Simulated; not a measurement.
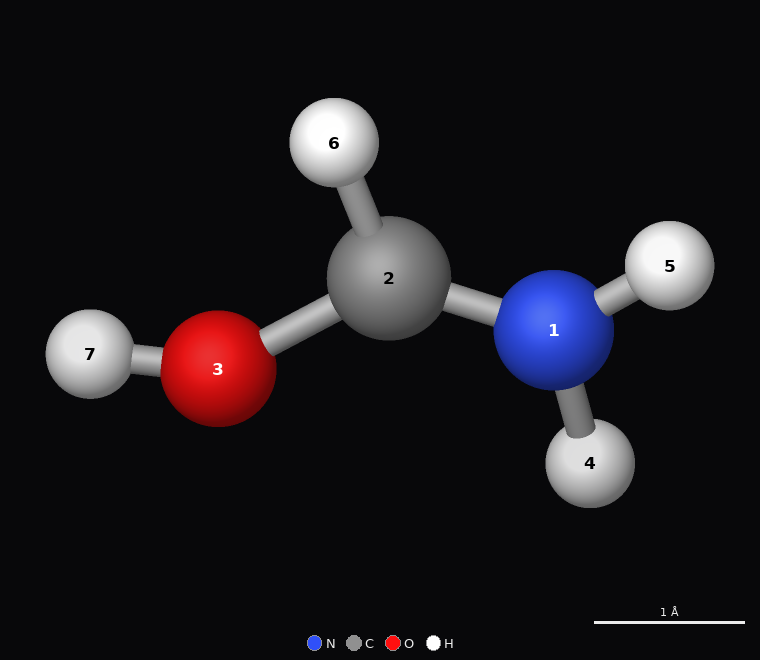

The picture comes from a calculation with the program.

Orthographic view with a scale bar. Charge +1, singlet. Geometry: atoms displaced at random (about 0.1 Å) from a stationary point of GFN2-xTB.

Reconstruct the coordinates (Å) as seen: x to the right, y up, z towards the viewer, origin at the mean of the atomic positions.

```xyz
7
CH4NO
N    0.99  -0.10   0.05
C   -0.12   0.24   0.07
O   -1.26  -0.36  -0.23
H    1.23  -1.00  -0.57
H    1.76   0.33   0.36
H   -0.48   1.15   0.59
H   -2.12  -0.26  -0.27
```

The CCSD(T)/def2-TZVPP run behind this (7 atoms in its input) needed 37 s (wall time) on 4 threads (processor not recorded). The program was a development build.
